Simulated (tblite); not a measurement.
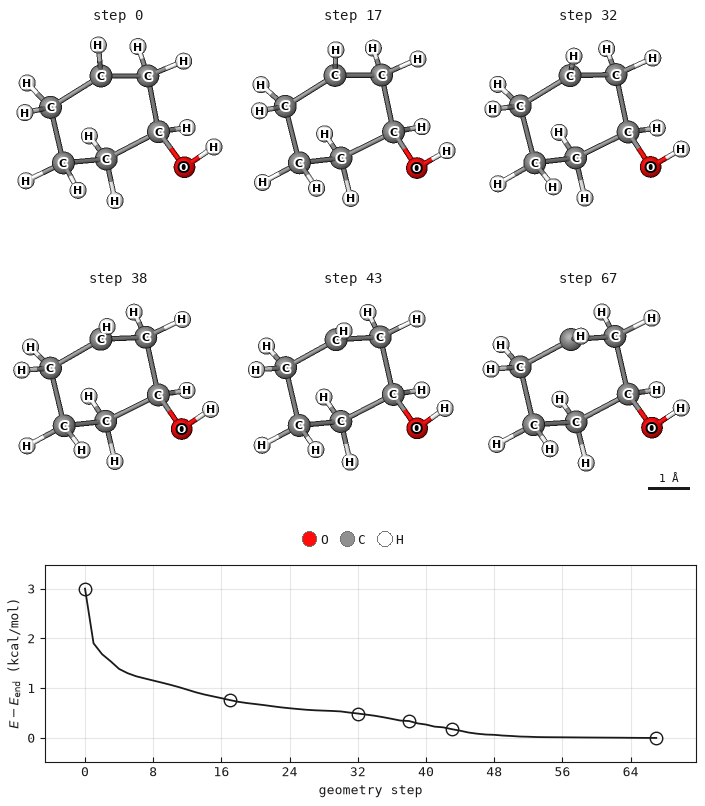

Frames of a relaxation of C₆H₁₁O (multiplicity 2), marked on the history of the run. The picture is a ball-and-stick view, seen at a tilt.

These are results of GFN2-xTB geometry optimisation, gas phase in tblite, not measurements. 

Q: What happens along the run?

A: The atom that moves furthest after the best rigid fit is an H atom (0.81 Å). Largest moves by element: H 0.81 Å, C 0.11 Å, O 0.11 Å. Among the contacts that change: C–O 1.447 → 1.409 Å, C–C 1.502 → 1.479 Å, C–C 1.533 → 1.554 Å, C–H 1.107 → 1.090 Å. Bond angles that change, for instance: C–C–H 107.2° → 110.8°, O–C–H 105.9° → 109.3°, C–C–C 112.3° → 109.2°. The energy falls by 3.00 kcal/mol in 67 geometry steps. From step 0 to 17: an H atom moves most (0.15 Å), energy −2.24 kcal/mol. From step 17 to 32: an H atom moves most (0.19 Å), energy −0.27 kcal/mol. From step 32 to 38: an H atom moves most (0.21 Å), energy −0.15 kcal/mol. From step 38 to 43: an H atom moves most (0.12 Å), energy −0.16 kcal/mol. From step 43 to 67: an H atom moves most (0.14 Å), energy −0.18 kcal/mol.

Run time: the GFN2-xTB geometry optimisation behind this (18 atoms in its input) took 0.3 s of wall time on one thread of Arm Neoverse V2, with a peak memory of 0.18 GiB. The host was shared with other jobs.
